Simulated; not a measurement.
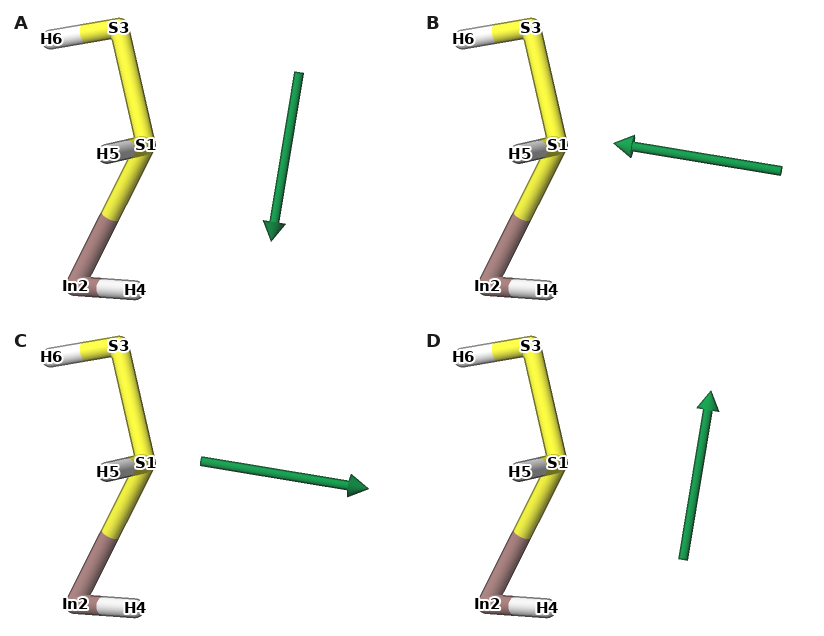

The same molecule four times, each with an arrow. The computed structure is the end point of a PBE0-D4/def2-TZVP optimisation. No frequency run is at hand to confirm it as a minimum. Properties computed with RKS PBE0-D4/def2-TZVP, core potentials on In.

Which arrow points along the dipole moment, from the negative to the positive end?

B. The dipole moment is 1.44 D; it points from the side of H4 to the side of H6 (the outermost atoms at the two ends).

Run time: the PBE0-D4/def2-TZVP run behind this (6 atoms in its input) took 37 s (wall time) on 2 threads of AMD EPYC 7B13. The host was shared with other jobs. The program was a development build.
